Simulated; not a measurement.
**Geometry relaxation, with input and output: Si2H6O (charge +1)**

Si2H6O, charge +1, multiplicity 2, computed with HF/6-31G*, UHF.

The geometry was optimised with HF/6-31G*.

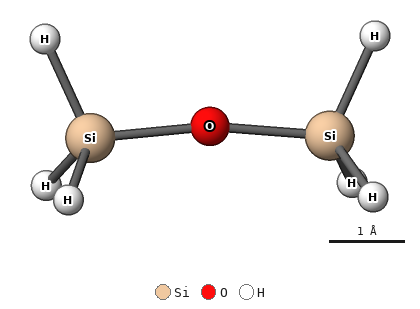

**Figure 1.** The structure as given in the input (ball-and-stick view, seen at a tilt). Bond lengths as drawn: H–Si 1.47 Å and O–Si 1.63 Å.

**Input file**
```yaml
crystal:
  periodic: [false, false, false]
  atoms:
    - {symbol: Si, position_ang: [-0.757375, 1.083115, -0.937069]}
    - {symbol: O, position_ang: [0.130108, 0.027046, -0.075921]}
    - {symbol: Si, position_ang: [0.778464, -1.078695, 0.924804]}
    - {symbol: H, position_ang: [-1.831471, 0.374459, -1.656487]}
    - {symbol: H, position_ang: [0.103304, 1.770806, -1.914759]}
    - {symbol: H, position_ang: [-1.363935, 2.084958, -0.041517]}
    - {symbol: H, position_ang: [2.220022, -1.208213, 0.651492]}
    - {symbol: H, position_ang: [0.130978, -2.387523, 0.721902]}
    - {symbol: H, position_ang: [0.589905, -0.665952, 2.327555]}
basis:
  gaussian:
    orbitals: "6-31G*"
total_charge: 1
magnetization:
  spin_polarized: true
  initial_magnetization: 1
hamiltonian:
  xc: hf
relax: {}
```

Run on 1 thread of Arm Neoverse V1, 24 GiB of memory available, shared host.

Command:
```bash
dft run run.yaml --threads 1 --pin off --max-ram 3480MiB --events-out events.jsonl --progress --plain --runs-dir runs
```

**Output**
```
The last accepted step is kept in runs//last_step.txt (removed where the run ends without a failure and the disk answers)
Functional definition: HF
  name "HF"
  exchange = exact_x
  correlation = 0
688 factors; integrals over basis functions are off by at most 6.7e-4 eV
mean field evaluation 1: about -17840.1037 eV, gradient 3.8e1 eV
mean field evaluation 2: about -17840.1693 eV, gradient 3.8e1 eV
mean field evaluation 4: about -17846.3736 eV, gradient 3.2e0 eV
mean field evaluation 8: about -17847.0411 eV, gradient 5.1e-1 eV
mean field evaluation 16: about -17847.0522 eV, gradient 1.2e-2 eV
mean field evaluation 32: about -17847.0663 eV, gradient 1.4e-2 eV
mean field evaluation 64: about -17847.0490 eV, gradient 6.6e-1 eV
mean field evaluation 96: about -17847.0544 eV, gradient 2.8e-2 eV
mean field evaluation 128: about -17846.1324 eV, gradient 8.8e0 eV
mean field evaluation 160: about -17846.5885 eV, gradient 2.3e0 eV
mean field evaluation 192: about -17847.0600 eV, gradient 1.7e-1 eV
mean field evaluation 224: about -17827.6627 eV, gradient 4.3e1 eV
mean field -17847.06634044 eV, -655.8675908350 hartree, gradient 1.1e-8 eV, S^2 0.771406; 3 other end points of the search recorded, 0 dependent functions left out
the calculation of the forces begins
reference -17847.06634044 eV, -655.8675908350 hartree; 21, 20 occupied and 44, 45 virtual orbitals, 688 factors
relax step   1: F+E_penalty+E_count = -17847.06634044 eV  Δ(F+E_penalty+E_count) = +0.000e0 eV  max|allowed force component| = 4.571e0 eV/Å  Δτ_max = 0.0000 Å  (462 SCF iters, accepted)
these checks for a lower state are left out or cut short: starts, cluster_reference, orbital_swaps, neighbouring_geometries, increment
688 factors; integrals over basis functions are off by at most 6.7e-4 eV
mean field -17847.83760255 eV, -655.8959341948 hartree, gradient 3.0e-7 eV, S^2 0.762773; 0 other end points of the search recorded, 0 dependent functions left out
[... from here on the field's lines of each further geometry are left out, up to the last ...]
relax step   2: F+E_penalty+E_count = -17847.83760255 eV  Δ(F+E_penalty+E_count) = -7.713e-1 eV  max|allowed force component| = 2.373e0 eV/Å  Δτ_max = 0.1586 Å  (81 SCF iters, accepted)
relax step   3: F+E_penalty+E_count = -17848.24328119 eV  Δ(F+E_penalty+E_count) = -4.057e-1 eV  max|allowed force component| = 4.496e-1 eV/Å  Δτ_max = 0.1211 Å  (57 SCF iters, accepted)
relax step   4: F+E_penalty+E_count = -17848.26204984 eV  Δ(F+E_penalty+E_count) = -1.877e-2 eV  max|allowed force component| = 1.432e-1 eV/Å  Δτ_max = 0.0755 Å  (55 SCF iters, accepted)
relax step   5: F+E_penalty+E_count = -17848.26742599 eV  Δ(F+E_penalty+E_count) = -5.376e-3 eV  max|allowed force component| = 3.912e-2 eV/Å  Δτ_max = 0.0346 Å  (54 SCF iters, accepted)
relax step   6: F+E_penalty+E_count = -17848.26774621 eV  Δ(F+E_penalty+E_count) = -3.202e-4 eV  max|allowed force component| = 2.612e-2 eV/Å  Δτ_max = 0.0066 Å  (44 SCF iters, accepted)
relax step   7: F+E_penalty+E_count = -17848.26847527 eV  Δ(F+E_penalty+E_count) = -7.291e-4 eV  max|allowed force component| = 3.166e-2 eV/Å  Δτ_max = 0.0225 Å  (48 SCF iters, accepted)
relax step   8: F+E_penalty+E_count = -17848.27163463 eV  Δ(F+E_penalty+E_count) = -3.159e-3 eV  max|allowed force component| = 3.523e-2 eV/Å  Δτ_max = 0.0893 Å  (52 SCF iters, accepted)
relax step   9: F+E_penalty+E_count = -17848.27436193 eV  Δ(F+E_penalty+E_count) = -2.727e-3 eV  max|allowed force component| = 6.017e-2 eV/Å  Δτ_max = 0.0904 Å  (52 SCF iters, accepted)
relax step  10: F+E_penalty+E_count = -17848.27522910 eV  Δ(F+E_penalty+E_count) = -8.672e-4 eV  max|allowed force component| = 5.798e-2 eV/Å  Δτ_max = 0.0648 Å  (57 SCF iters, accepted)
relax step  11: F+E_penalty+E_count = -17848.27537880 eV  Δ(F+E_penalty+E_count) = -1.497e-4 eV  max|allowed force component| = 4.295e-2 eV/Å  Δτ_max = 0.0109 Å  (45 SCF iters, accepted)
relax step  12: F+E_penalty+E_count = -17848.27557023 eV  Δ(F+E_penalty+E_count) = -1.914e-4 eV  max|allowed force component| = 3.118e-2 eV/Å  Δτ_max = 0.0058 Å  (51 SCF iters, accepted)
relax step  13: F+E_penalty+E_count = -17848.27562508 eV  Δ(F+E_penalty+E_count) = -5.486e-5 eV  max|allowed force component| = 3.726e-2 eV/Å  Δτ_max = 0.0031 Å  (47 SCF iters, accepted)
the calculation of the forces begins
reference -17848.27568424 eV, -655.9120334002 hartree; 21, 20 occupied and 44, 45 virtual orbitals, 688 factors
relax step  14: F+E_penalty+E_count = -17848.27568424 eV  Δ(F+E_penalty+E_count) = -5.916e-5 eV  max|allowed force component| = 2.175e-3 eV/Å  Δτ_max = 0.0045 Å  (49 SCF iters, accepted)
688 factors; integrals over basis functions are off by at most 7.0e-4 eV
mean field evaluation 384: about -17842.0576 eV, gradient 1.7e1 eV
mean field evaluation 416: about -17844.3409 eV, gradient 2.0e1 eV
mean field evaluation 448: about -17844.5655 eV, gradient 3.5e0 eV
mean field evaluation 480: about -17848.2757 eV, gradient 4.9e-3 eV
```

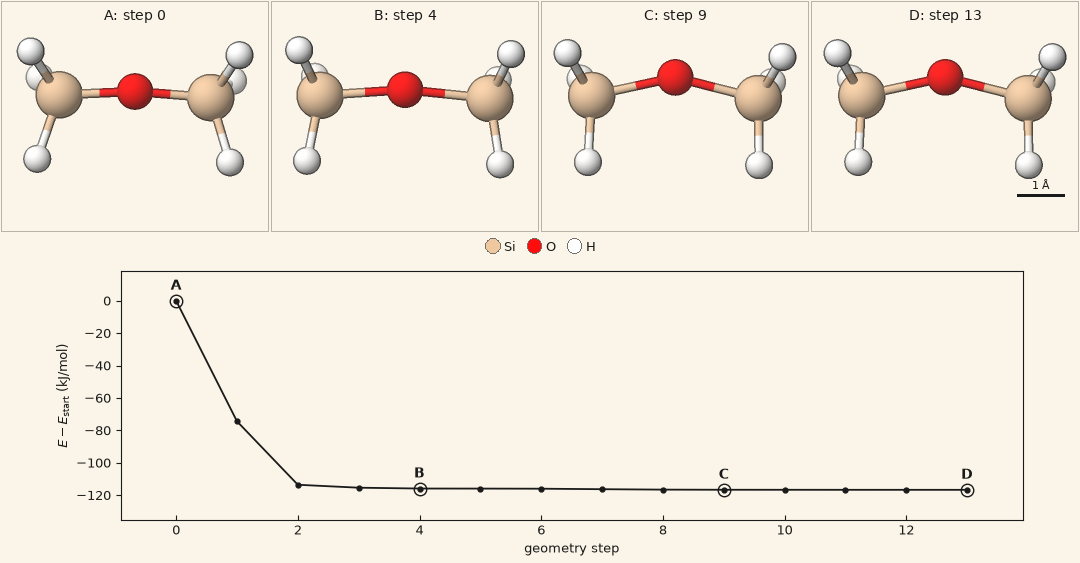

**Figure 2.** Frames of the relaxation (ball-and-stick view, seen at a tilt) above the curves, on which the letters mark them (the first geometry is step 0 here and step 1 in the log).

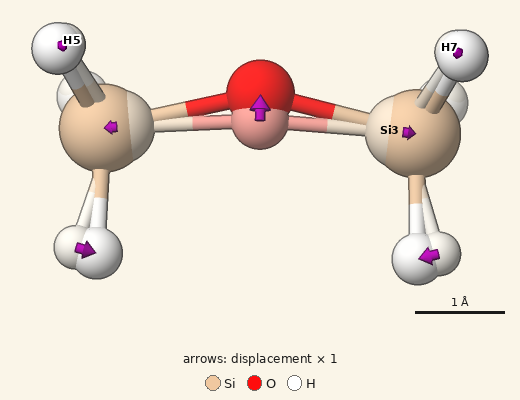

**Figure 3.** Start (faint) and end (solid) with the displacements as pink arrows, at true length (ball-and-stick view, seen at a tilt). The two geometries are laid on each other by the best rigid fit. The energy falls by 116.7 kJ/mol in 13 geometry steps. Largest force component: 4.6 eV/Å at the start, 0.0022 eV/Å at the end. The largest move after the best rigid fit is that of O2, 0.31 Å. Largest moves by element: O 0.31 Å, H 0.25 Å, Si 0.16 Å. Among the contacts that change: O2–Si3 1.626 → 1.827 Å, Si1–H4 1.474 → 1.457 Å. Among the angles that change: Si1–O2–Si3 170.1° → 153.2°, O2–Si1–H4 110.1° → 98.1°, O2–Si1–H5 109.6° → 101.0°. (Atoms are counted from 1 in the order of the input.)

```
mean field -17848.27568424 eV, -655.9120334002 hartree, gradient 1.1e-5 eV, S^2 0.758358; 4 other end points of the search recorded, 0 dependent functions left out
the calculation of the forces begins
reference -17848.27568424 eV, -655.9120334002 hartree; 21, 20 occupied and 44, 45 virtual orbitals, 688 factors
Total energy: -17848.27568424 eV, -655.9120334002 hartree
Atom 0 at    -0.840977     1.194181    -1.013526 Å, force     0.000767     0.002175     0.000865 eV/Å
Atom 1 at     0.221993    -0.124521    -0.327696 Å, force    -0.001657    -0.001874    -0.000924 eV/Å
Atom 2 at     0.844291    -1.178008     1.029555 Å, force     0.001403     0.001235     0.001530 eV/Å
Atom 3 at    -1.857645     0.343738    -1.619170 Å, force     0.000711    -0.000968    -0.001062 eV/Å
Atom 4 at     0.088381     1.858866    -1.914444 Å, force    -0.000792    -0.000726    -0.000203 eV/Å
Atom 5 at    -1.264578     1.963411     0.148086 Å, force     0.000059     0.000569     0.000804 eV/Å
Atom 6 at     2.267269    -1.207670     0.727191 Å, force    -0.000767    -0.000723    -0.000156 eV/Å
Atom 7 at     0.076831    -2.378894     0.725342 Å, force     0.000343    -0.000460    -0.001483 eV/Å
Atom 8 at     0.464434    -0.471102     2.244662 Å, force    -0.000068     0.000772     0.000630 eV/Å
Dipole moment:    -0.044950     0.033692     0.076169 e Å
```

**Trajectory as extended XYZ (Å, eV, eV/Å), 14 frames, from step=1 to step=14**
```
9
Properties=species:S:1:pos:R:3:forces:R:3 step=1 energy=-17847.06634
Si   -0.7574    1.0831   -0.9371   -2.7122   4.5711  -3.0545
O     0.1301    0.0270   -0.0759    0.0200  -0.4120  -0.4950
Si    0.7785   -1.0787    0.9248    3.0612  -3.5557   3.9455
H    -1.8315    0.3745   -1.6565    0.3117  -0.6937   0.3814
H     0.1033    1.7708   -1.9148    0.1974  -0.4676   0.3195
H    -1.3639    2.0850   -0.0415    0.2796  -0.5103   0.2810
H     2.2200   -1.2082    0.6515   -0.3611   0.3185  -0.3576
H     0.1310   -2.3875    0.7219   -0.4748   0.4135  -0.5722
H     0.5899   -0.6660    2.3276   -0.3217   0.3362  -0.4482
9
Properties=species:S:1:pos:R:3:forces:R:3 step=2 energy=-17847.83760
Si   -0.7696    1.1363   -0.9561   -2.0398   2.0815  -1.7095
O     0.1259    0.0128   -0.0890    0.2726  -0.1627  -0.4137
Si    0.8157   -1.0951    0.9658    1.1246  -2.3727   2.1263
H    -1.7818    0.2441   -1.5809    0.4228   0.1183   0.2733
H     0.1787    1.7224   -1.9096   -0.1075  -0.0630   0.2381
H    -1.3415    2.0304    0.0646    0.2332  -0.1483  -0.2376
H     2.2281   -1.1618    0.5751   -0.2288   0.1077   0.0911
H     0.0347   -2.3125    0.6206    0.1586   0.4901  -0.0466
H     0.5099   -0.5765    2.3096    0.1641  -0.0509  -0.3214
9
Properties=species:S:1:pos:R:3:forces:R:3 step=3 energy=-17848.24328
Si   -0.8422    1.2069   -1.0223   -0.4196  -0.0094  -0.2387
O     0.1113   -0.0118   -0.1055    0.2707   0.1807  -0.0135
Si    0.8565   -1.1841    1.0370   -0.1068  -0.4496   0.1402
H    -1.7891    0.2373   -1.5993    0.1308   0.3000   0.0829
H     0.1360    1.7921   -1.9291   -0.0070  -0.0553   0.0097
H    -1.3530    2.1080    0.0056   -0.0174  -0.0753  -0.0627
H     2.2593   -1.1962    0.6452   -0.0442  -0.0031  -0.0353
H     0.0364   -2.3319    0.6131    0.2165   0.1792   0.1870
H     0.5849   -0.6204    2.3553   -0.0231  -0.0672  -0.0695
9
Properties=species:S:1:pos:R:3:forces:R:3 step=4 energy=-17848.26205
Si   -0.8584    1.2201   -1.0406    0.0493   0.0973   0.0065
O     0.1628    0.0404   -0.0874   -0.1379  -0.1432  -0.0525
Si    0.8659   -1.2069    1.0497    0.0852   0.0468   0.0499
H    -1.8102    0.2760   -1.6154    0.0553  -0.0523   0.0433
H     0.1130    1.7999   -1.9554   -0.0060  -0.0053  -0.0052
H    -1.3880    2.1201   -0.0269    0.0050  -0.0168   0.0236
H     2.2659   -1.2300    0.6547   -0.0039  -0.0084  -0.0026
H     0.0580   -2.3534    0.6488   -0.0263   0.0624  -0.0555
H     0.5909   -0.6662    2.3726   -0.0207   0.0195  -0.0076
9
Properties=species:S:1:pos:R:3:forces:R:3 step=5 energy=-17848.26743
Si   -0.8551    1.2217   -1.0369    0.0052  -0.0391   0.0285
O     0.1503    0.0147   -0.1069    0.0174  -0.0018  -0.0165
Si    0.8667   -1.2018    1.0504   -0.0374   0.0208  -0.0231
H    -1.8012    0.2699   -1.6064   -0.0064   0.0051  -0.0048
H     0.1180    1.7990   -1.9513   -0.0002   0.0100   0.0052
H    -1.3786    2.1096   -0.0092    0.0071   0.0046  -0.0031
H     2.2658   -1.2238    0.6527    0.0034   0.0050   0.0095
H     0.0543   -2.3415    0.6422    0.0024  -0.0072   0.0058
H     0.5798   -0.6478    2.3654    0.0085   0.0026  -0.0014
9
Properties=species:S:1:pos:R:3:forces:R:3 step=6 energy=-17848.26775
Si   -0.8543    1.2197   -1.0357   -0.0170  -0.0098   0.0078
O     0.1500    0.0103   -0.1118    0.0261   0.0006  -0.0208
Si    0.8651   -1.2007    1.0488   -0.0198  -0.0059   0.0044
H    -1.8029    0.2712   -1.6075   -0.0002   0.0098  -0.0002
H     0.1179    1.8007   -1.9488    0.0020   0.0010   0.0029
H    -1.3748    2.1073   -0.0063    0.0028  -0.0021   0.0007
H     2.2655   -1.2217    0.6549    0.0001   0.0036   0.0006
H     0.0547   -2.3433    0.6438    0.0062   0.0008   0.0076
H     0.5789   -0.6434    2.3626   -0.0002   0.0020  -0.0029
9
Properties=species:S:1:pos:R:3:forces:R:3 step=7 energy=-17848.26848
Si   -0.8539    1.2177   -1.0337   -0.0201   0.0076   0.0027
O     0.1539   -0.0025   -0.1299    0.0317   0.0070  -0.0181
Si    0.8631   -1.1990    1.0478   -0.0078  -0.0098   0.0177
H    -1.8075    0.2774   -1.6096   -0.0082   0.0071  -0.0039
H     0.1180    1.8034   -1.9441    0.0025   0.0000   0.0001
H    -1.3679    2.0998    0.0041    0.0027  -0.0081   0.0013
H     2.2647   -1.2178    0.6584    0.0014   0.0017  -0.0013
H     0.0573   -2.3471    0.6504    0.0021  -0.0074   0.0086
H     0.5723   -0.6319    2.3566   -0.0044   0.0019  -0.0073
9
Properties=species:S:1:pos:R:3:forces:R:3 step=8 energy=-17848.27164
Si   -0.8525    1.2112   -1.0278   -0.0042   0.0346   0.0078
O     0.1768   -0.0490   -0.2027   -0.0054  -0.0056  -0.0020
Si    0.8565   -1.1944    1.0441    0.0153   0.0071   0.0315
H    -1.8301    0.3058   -1.6195    0.0021   0.0066   0.0023
H     0.1140    1.8191   -1.9301   -0.0087  -0.0025  -0.0036
H    -1.3386    2.0637    0.0492    0.0123  -0.0341  -0.0071
H     2.2648   -1.2079    0.6774   -0.0044  -0.0085   0.0016
H     0.0682   -2.3658    0.6812    0.0041   0.0039   0.0047
H     0.5410   -0.5827    2.3283   -0.0110  -0.0014  -0.0352
9
Properties=species:S:1:pos:R:3:forces:R:3 step=9 energy=-17848.27436
Si   -0.8479    1.2034   -1.0213    0.0056   0.0238   0.0311
O     0.2036   -0.0936   -0.2766   -0.0380  -0.0197   0.0084
Si    0.8505   -1.1873    1.0378    0.0011   0.0301   0.0258
H    -1.8508    0.3336   -1.6254    0.0226   0.0081   0.0142
H     0.1029    1.8400   -1.9214   -0.0201   0.0008   0.0083
H    -1.3002    2.0105    0.1066    0.0249  -0.0427  -0.0408
H     2.2671   -1.2060    0.7025   -0.0151  -0.0063   0.0144
H     0.0776   -2.3804    0.7118    0.0098   0.0261  -0.0012
H     0.4973   -0.5203    2.2861    0.0090  -0.0203  -0.0602
9
Properties=species:S:1:pos:R:3:forces:R:3 step=10 energy=-17848.27523
Si   -0.8432    1.1965   -1.0159    0.0069   0.0027   0.0432
O     0.2200   -0.1248   -0.3264   -0.0261  -0.0021   0.0193
Si    0.8459   -1.1810    1.0317   -0.0180   0.0375   0.0130
H    -1.8612    0.3481   -1.6248    0.0219   0.0096   0.0143
H     0.0907    1.8584   -1.9156   -0.0127  -0.0070   0.0121
H    -1.2690    1.9696    0.1460    0.0213  -0.0384  -0.0498
H     2.2689   -1.2072    0.7252   -0.0180   0.0005   0.0056
H     0.0806   -2.3849    0.7287    0.0103   0.0259   0.0003
H     0.4672   -0.4748    2.2511    0.0145  -0.0288  -0.0580
9
Properties=species:S:1:pos:R:3:forces:R:3 step=11 energy=-17848.27538
Si   -0.8421    1.1964   -1.0156   -0.0064  -0.0180   0.0430
O     0.2165   -0.1203   -0.3182    0.0202   0.0004  -0.0169
Si    0.8463   -1.1802    1.0312   -0.0385   0.0274   0.0039
H    -1.8557    0.3399   -1.6200    0.0081   0.0215   0.0025
H     0.0911    1.8568   -1.9164   -0.0108  -0.0024   0.0057
H    -1.2674    1.9679    0.1458    0.0022  -0.0059  -0.0388
H     2.2685   -1.2077    0.7234   -0.0105  -0.0030   0.0063
H     0.0758   -2.3787    0.7211    0.0169   0.0093   0.0132
H     0.4670   -0.4741    2.2488    0.0188  -0.0293  -0.0187
9
Properties=species:S:1:pos:R:3:forces:R:3 step=12 energy=-17848.27557
Si   -0.8405    1.1945   -1.0135   -0.0291   0.0192  -0.0190
O     0.2194   -0.1222   -0.3229    0.0145   0.0039  -0.0070
Si    0.8447   -1.1777    1.0295    0.0066  -0.0312   0.0244
H    -1.8562    0.3432   -1.6199    0.0015  -0.0045   0.0030
H     0.0871    1.8588   -1.9163    0.0109  -0.0056   0.0026
H    -1.2677    1.9680    0.1437    0.0030  -0.0020   0.0091
H     2.2675   -1.2100    0.7272    0.0010   0.0085  -0.0095
H     0.0776   -2.3785    0.7239   -0.0038   0.0028  -0.0034
H     0.4681   -0.4759    2.2483   -0.0046   0.0089  -0.0002
9
Properties=species:S:1:pos:R:3:forces:R:3 step=13 energy=-17848.27562
Si   -0.8422    1.1952   -1.0135    0.0373  -0.0088  -0.0160
O     0.2216   -0.1225   -0.3250   -0.0065   0.0027   0.0078
Si    0.8443   -1.1787    1.0309    0.0234   0.0104  -0.0319
H    -1.8559    0.3422   -1.6187   -0.0139  -0.0065  -0.0051
H     0.0883    1.8579   -1.9155   -0.0083  -0.0016   0.0063
H    -1.2666    1.9664    0.1454   -0.0070   0.0091   0.0164
H     2.2672   -1.2086    0.7262   -0.0088  -0.0006   0.0053
H     0.0766   -2.3777    0.7233   -0.0091  -0.0136   0.0008
H     0.4666   -0.4741    2.2470   -0.0070   0.0089   0.0165
9
Properties=species:S:1:pos:R:3:forces:R:3 step=14 energy=-17848.27568
Si   -0.8410    1.1942   -1.0135    0.0008   0.0022   0.0009
O     0.2220   -0.1245   -0.3277   -0.0017  -0.0019  -0.0009
Si    0.8443   -1.1780    1.0296    0.0014   0.0012   0.0015
H    -1.8576    0.3437   -1.6192    0.0007  -0.0010  -0.0011
H     0.0884    1.8589   -1.9144   -0.0008  -0.0007  -0.0002
H    -1.2646    1.9634    0.1481    0.0001   0.0006   0.0008
H     2.2673   -1.2077    0.7272   -0.0008  -0.0007  -0.0002
H     0.0768   -2.3789    0.7253    0.0003  -0.0005  -0.0015
H     0.4644   -0.4711    2.2447   -0.0001   0.0008   0.0006
```

**Summary**

- outcome: converged
- total energy: −655.912033 hartree
- basis functions: 65
- largest force: 0.003 eV/Å
- ⟨S²⟩: 0.758
- SCF solution under orbital rotations: stable
- wall time: 28 s
- peak memory: 0.15 GiB
